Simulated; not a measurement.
# Counting the atoms in a cell of Rb₃Sb

Rb₃Sb, tetragonal, space group I4/mcm (No. 140), a = 9.725 Å and c = 14.202 Å. The picture shows the structure after relaxing cell and atoms with PBEsol.

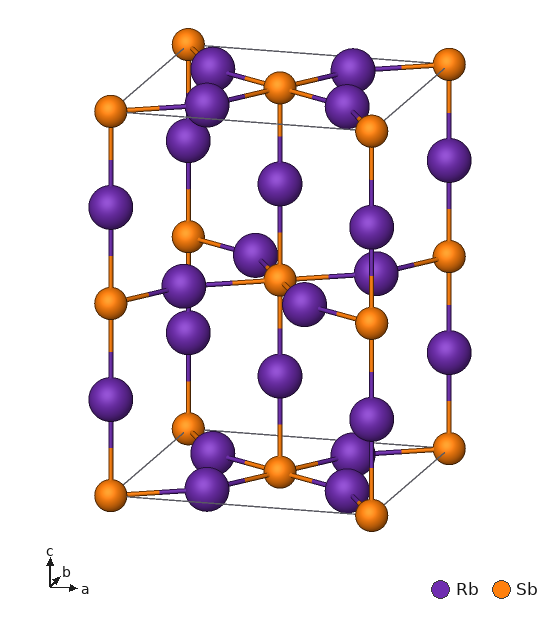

The picture shows more atoms than one cell owns: a corner is shared by eight cells, an edge by four and a face by two. That gives:

| element | place | drawn | share of each | atoms |
| --- | --- | --- | --- | --- |
| Rb | on an edge | 8 | 1/4 | 2 |
| Rb | on a face | 8 | 1/2 | 4 |
| Rb | inside | 6 | 1 | 6 |
| Sb | at a corner | 8 | 1/8 | 1 |
| Sb | on an edge | 4 | 1/4 | 1 |
| Sb | on a face | 2 | 1/2 | 1 |
| Sb | inside | 1 | 1 | 1 |

So the cell holds 12 Rb and 4 Sb, which is four formula units of Rb₃Sb.

Its volume is 1343.03 Å³ and the atoms in it weigh 1512.65 u, so the density is 1512.65 × 1.6605 / 1343.03 = 1.87 g/cm³.

This arrangement was built for the calculation; it isn't taken from a measured crystal.

Run time: 45 s on 4 threads of Arm Neoverse V1, shared host (cell relaxation, PBEsol, Rb3Sb, 8 atoms, k-mesh 6×6×6, cutoff 420 eV).
